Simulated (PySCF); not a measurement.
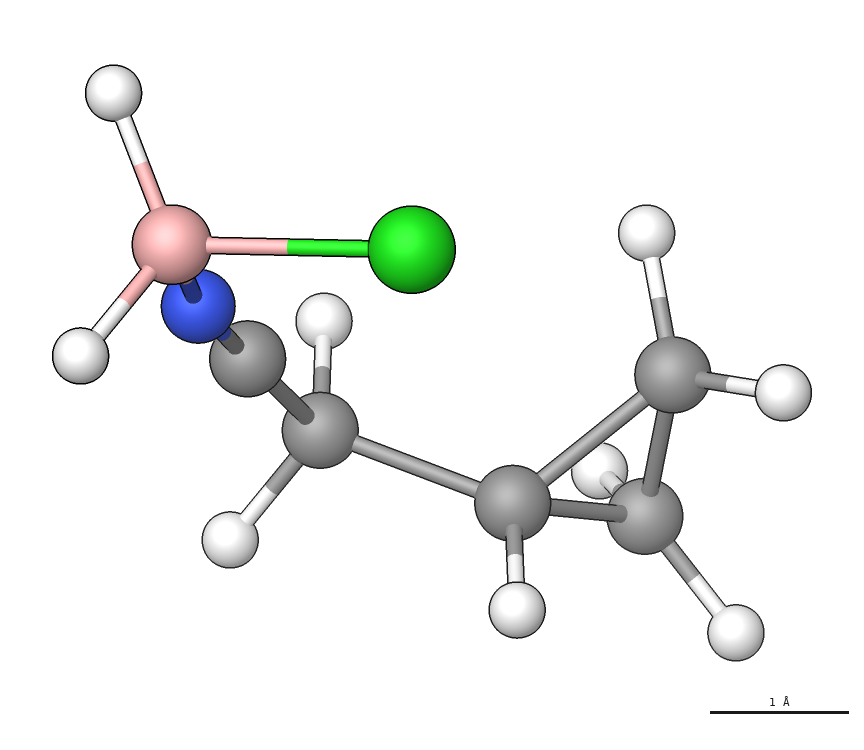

Every bond is drawn as one stick, whatever its order. Colours: chlorine green, boron pink, nitrogen blue, carbon grey, hydrogen white.

Computed geometry: GFN2-xTB optimisation. No frequency run is at hand to confirm it as a minimum.

**Which formula does it have?**

C₅H₉BClN, 17 atoms: 5 carbon, 9 hydrogen, 1 boron, 1 chlorine and 1 nitrogen.

**Name functional groups in it.**

Among them: B–H bond.

**What is its SMILES?**

Cl[BH2-][N+]#CCC1CC1

**What is the point group of this geometry?**

C1.

The parts below concern this one geometry. Atoms keep their numbers from picture to picture.

**Shape**

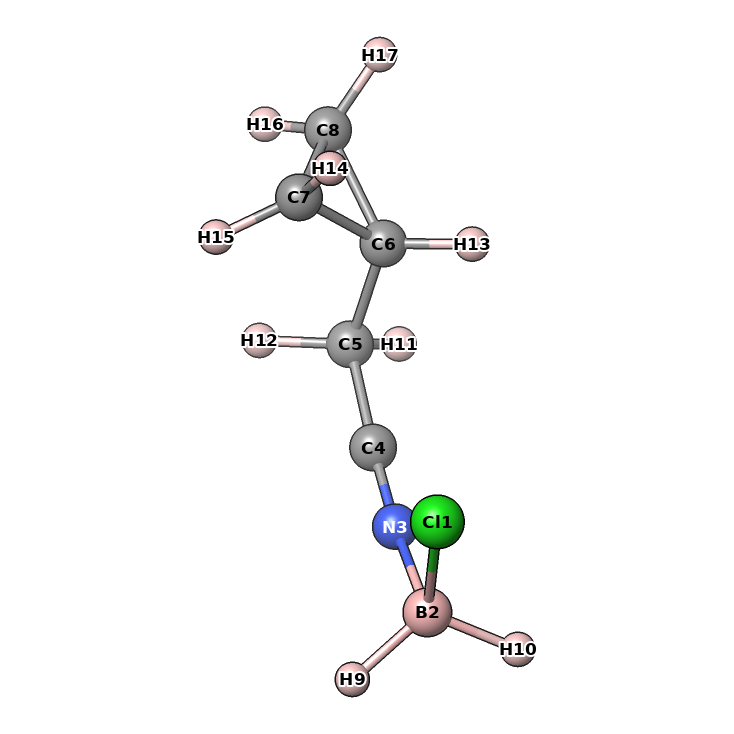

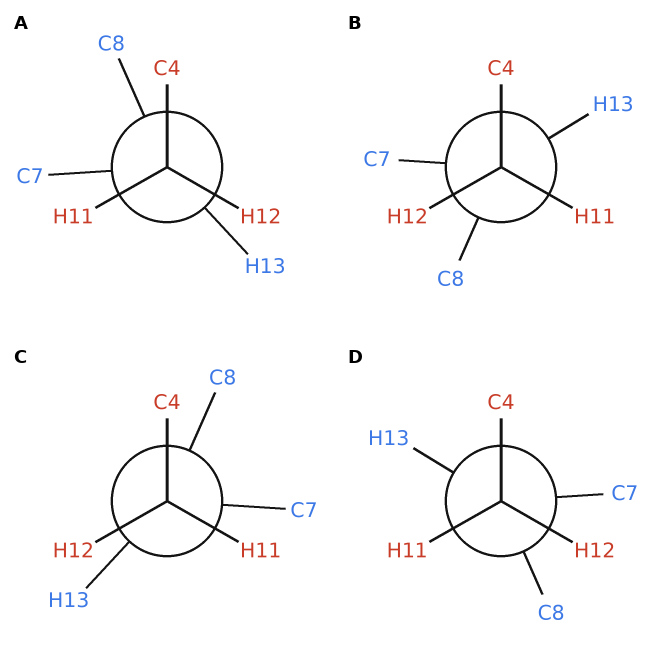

Distant atoms are faded towards the background colour. Bonds that would overlap in a projection are set slightly apart. No frequency run is at hand to confirm it as a minimum.

**Which Newman projection shows the view along C5–C6, with C5 in front?**

B. The torsion angle C4–C5–C6–C7 is −86°, about perpendicular.

**Dipole moment**

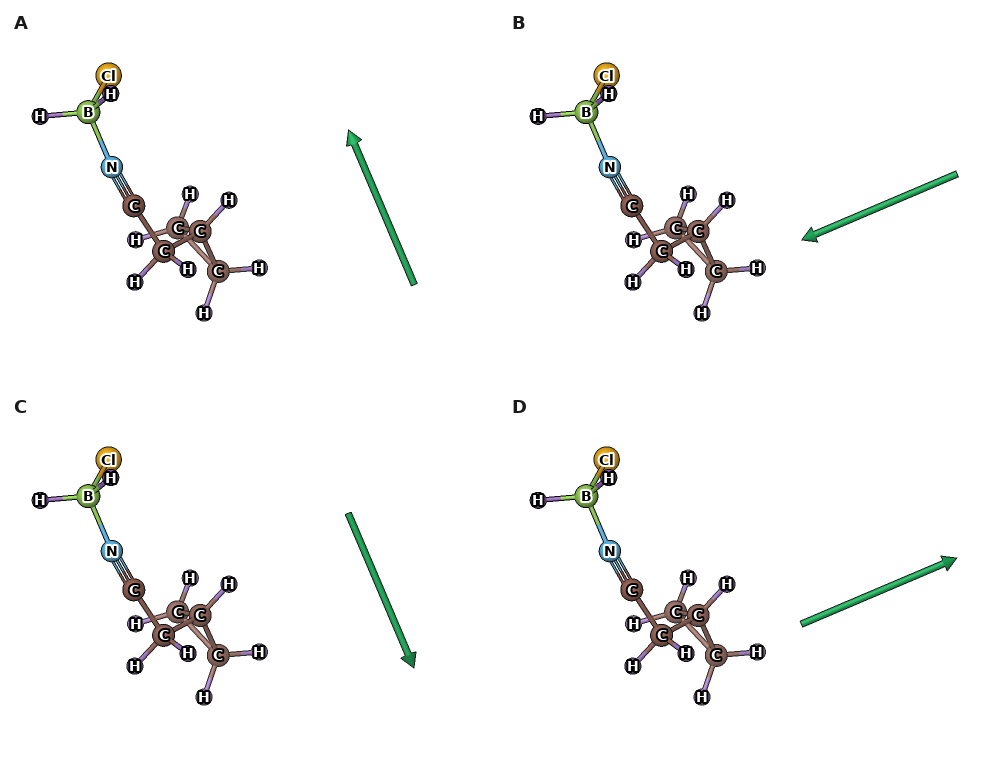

The same molecule four times, each with an arrow. No frequency run is at hand to confirm it as a minimum. Method: B3LYP/pcJ-1, gas phase (PySCF 2.14.0).

**Which arrow points along the dipole moment, from the negative to the positive end?**

C. The dipole moment is 8.36 D.

**Quadrupole coupling**

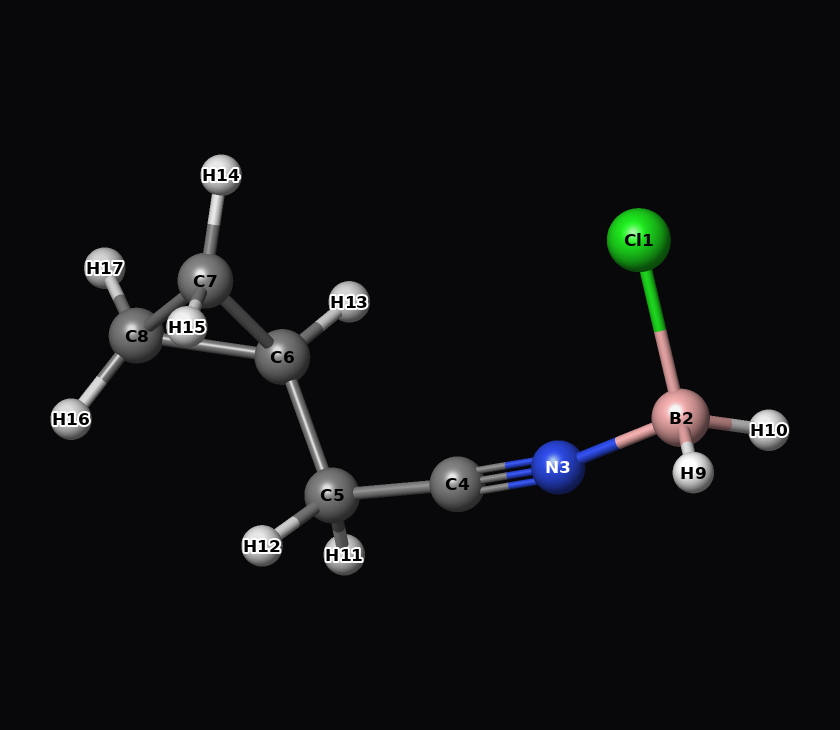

No frequency run is at hand to confirm it as a minimum. Electric field gradients from the ground-state density, B3LYP/pcJ-1 (PySCF 2.14.0), non-relativistic apart from any core potentials.

Give the largest field-gradient component, the quadrupole coupling constant and the asymmetry for 35Cl at Cl1 (Q = −81.7 mb), 11B at B2 (Q = 40.59 mb), 14N at N3 (Q = 20.44 mb), 2H at H9 (Q = 2.86 mb), 2H at H10 (Q = 2.86 mb).

```json
{"atom": "Cl1", "V_zz (a.u.)": "2.419", "e²qQ/h (MHz)": "−46.4", "η": "0.11"}
{"atom": "B2", "V_zz (a.u.)": "−0.248", "e²qQ/h (MHz)": "−2.36", "η": "0.83"}
{"atom": "N3", "V_zz (a.u.)": "−0.410", "e²qQ/h (MHz)": "−1.97", "η": "0.15"}
{"atom": "H9", "V_zz (a.u.)": "0.222", "e²qQ/h (MHz)": "0.149", "η": "0.06"}
{"atom": "H10", "V_zz (a.u.)": "0.221", "e²qQ/h (MHz)": "0.149", "η": "0.06"}
```

**Spin–spin coupling**

No frequency run is at hand to confirm it as a minimum. Method: B3LYP/pcJ-1 indirect spin-spin coupling, non-relativistic, gas phase (PySCF 2.14.0). Isotopes: 11B, 13C, 1H, 15N.

Give the spin–spin coupling constants of these pairs, with the number of bonds between them: B2/H10, B2/H9, B2/N3, N3/C4, B2/C4, N3/H10, N3/H9, N3/H11, N3/C6, N3/H12.

```json
{"pair": "B2, H10", "bonds apart": "1", "J (Hz)": "125.7"}
{"pair": "B2, H9", "bonds apart": "1", "J (Hz)": "125.8"}
{"pair": "B2, N3", "bonds apart": "1", "J (Hz)": "−15.4"}
{"pair": "N3, C4", "bonds apart": "1", "J (Hz)": "−56.1"}
{"pair": "B2, C4", "bonds apart": "2", "J (Hz)": "3.9"}
{"pair": "N3, H10", "bonds apart": "2", "J (Hz)": "0.7"}
{"pair": "N3, H9", "bonds apart": "2", "J (Hz)": "1.1"}
{"pair": "N3, H11", "bonds apart": "3", "J (Hz)": "−2.4"}
{"pair": "N3, C6", "bonds apart": "3", "J (Hz)": "−1.2"}
{"pair": "N3, H12", "bonds apart": "3", "J (Hz)": "−2.4"}
```

The geometry is semi-empirical. Around B such bond lengths and angles can be off by a tenth of an ångström or more and by several degrees, and values that hang on the shape move with them.

The B3LYP/pcJ-1 indirect spin-spin coupling run behind this (17 atoms in its input) took 1.9 min of wall time on one thread of Arm Neoverse V2, with a peak memory of 1.4 GiB. The host was shared, so the time is rough.
